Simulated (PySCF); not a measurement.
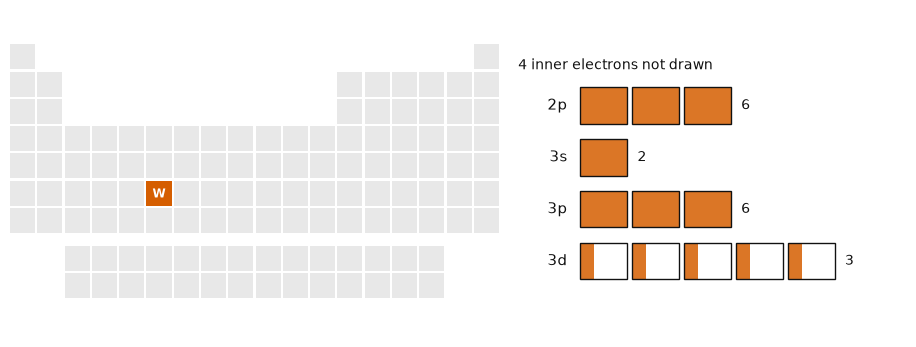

Fig. 1: Left, the place of tungsten in the periodic table; right, the outer shells of the nominal configuration: a box for each of the 2l + 1 orbitals, shaded by the share of the shell that is filled, with the electron count at the right.

Atomic calculation for W⁵³⁺

- system: W⁵³⁺, configuration 1s2 2s2 2p6 3s2 3p6 3d3, multiplicity 4.
- method: unrestricted r2SCAN, even-tempered 16s10p7d4f3g, non-relativistic, point nucleus (PySCF)

Input file:
```python
from pyscf import gto, scf, dft, mp, cc
mol = gto.M(atom="W 0 0 0", charge=53, spin=3, symmetry="D2h",
            basis=gto.etbs([(0, 16, 13, 2.5), (1, 10, 17, 2.5), (2, 7, 17, 2.5), (3, 4, 60, 2.7), (4, 3, 91, 2.7)]))
mf = dft.UKS(mol, xc="R2SCAN")
mf.irrep_nelec = {'Ag': (3, 3), 'B1g': (1, 0), 'B2g': (1, 0), 'B3g': (1, 0), 'B1u': (2, 2), 'B2u': (2, 2), 'B3u': (2, 2)}
mf.kernel()
```

The script is an equivalent of what the driver set up; the driver started from orbitals of its own, so the log can be shorter than this script's would be, and it computed the properties (radii, ⟨L²⟩, response) afterwards. It held the occupations shell by shell, which the script's counts by irreducible representation don't always enforce.

Hardware: 1 CPU thread, shared host.

Output (extracts):
```
damping factor = 0
level_shift factor = 0
DIIS = <class 'pyscf.scf.diis.CDIIS'>
diis_start_cycle = 1
diis_space = 10
diis_damp = 0
SCF conv_tol = 1e-09
SCF conv_tol_grad = None
number electrons alpha = 12  beta = 9
XC functionals = R2SCAN
    J. W. Furness, A. D. Kaplan, J. Ning, J. P. Perdew, and J. Sun.,  J. Phys. Chem. Lett. 11, 8208-8215 (2020)
    J. W. Furness, A. D. Kaplan, J. Ning, J. P. Perdew, and J. Sun.,  J. Phys. Chem. Lett. 11, 9248-9248 (2020)
    J. W. Furness, A. D. Kaplan, J. Ning, J. P. Perdew, and J. Sun.,  J. Phys. Chem. Lett. 11, 8208-8215 (2020)
    J. W. Furness, A. D. Kaplan, J. Ning, J. P. Perdew, and J. Sun.,  J. Phys. Chem. Lett. 11, 9248-9248 (2020)
cycle= 1 E= -12678.6968441336  delta_E= -0.00924  |g|= 0.0196  |ddm|= 0.0259
cycle= 2 E= -12678.6968453618  delta_E= -1.23e-06  |g|= 0.000413  |ddm|= 0.000342
cycle= 3 E= -12678.6968453625  delta_E= -6.86e-10  |g|= 2.98e-05  |ddm|= 8.73e-06
converged SCF energy = -12678.6968453625  <S^2> = 3.750079  2S+1 = 4.0000395
```

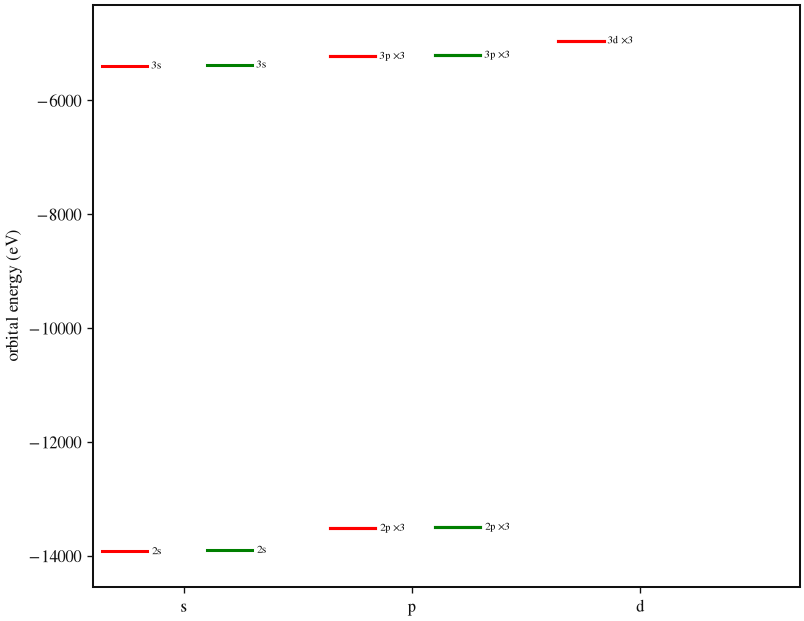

Fig. 2: Orbital energies of the mean field, from the top down to −13.92 keV, by angular momentum, α spin at the left of each column and β at the right; ×n counts the orbitals under one label. The highest filled orbital is 3d α at −4950 eV, the lowest empty one d α at −4929 eV.

Key numbers:

- outcome: converged
- total energy: −12678.6968 hartree
- kinetic energy: 12680.3449 hartree
- ⟨S²⟩: 3.750
- ⟨L²⟩: 12.00
- SCF iterations: 3
- CPU time: 6.4 s (integrals apart)

Notes:

Relativity is left out, which matters for an atom this heavy.
